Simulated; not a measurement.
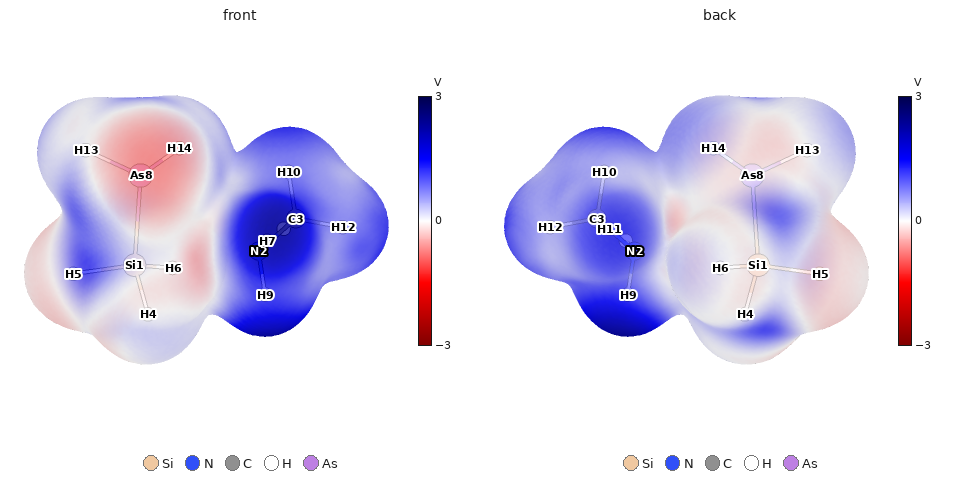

The picture shows: AsH5Si···CH5N. The electrostatic potential painted on the density surface at 0.004 e/bohr³, seen from the front and from behind; red is negative and blue positive.

The product side of a reaction path; geometry: PBE0-D4/def2-TZVP.

Theory: RKS PBE0-D4/def2-TZVPP.

The calculation's input:

```
crystal:
  periodic: [false, false, false]
  atoms:
    - {symbol: Si, position_ang: [-0.397001, 0.891331, 1.648185]}
    - {symbol: N, position_ang: [1.045167, -0.806789, -0.358588]}
    - {symbol: C, position_ang: [0.187019, -1.556175, -1.261845]}
    - {symbol: H, position_ang: [0.934638, 0.560261, 2.216614]}
    - {symbol: H, position_ang: [-1.105299, 1.710695, 2.675928]}
    - {symbol: H, position_ang: [-1.189647, -0.348956, 1.450522]}
    - {symbol: H, position_ang: [1.850592, -0.435355, -0.846390]}
    - {symbol: As, position_ang: [-0.153616, 2.181025, -0.317118]}
    - {symbol: H, position_ang: [1.396674, -1.400826, 0.381589]}
    - {symbol: H, position_ang: [-0.152651, -0.899574, -2.065196]}
    - {symbol: H, position_ang: [-0.700582, -1.890680, -0.720206]}
    - {symbol: H, position_ang: [0.658770, -2.435082, -1.719838]}
    - {symbol: H, position_ang: [-1.285189, 3.143396, 0.030387]}
    - {symbol: H, position_ang: [-1.088977, 1.286928, -1.113944]}
basis:
  gaussian: {orbitals: def2-TZVPP}
hamiltonian: {xc: pbe0, dispersion: d4}
output: {orbitals: {seedname: orbitals}}
```

Launched as:

```sh
dft run in.yaml --threads 8 --pin off --events-out ev --progress --plain --max-ram 19148MiB
```

Q: Describe the electrostatic potential map.

A: The most negative region (about −0.7 V) lies over As8, the most positive (about +2.3 V) over H7 and H9.

Timing: a run of the PBE0-D4/def2-TZVPP calculation behind this (14 atoms in its input) took 2.7 s of wall time on 8 threads of Arm Neoverse V1. The host was shared, and the program was a development build.
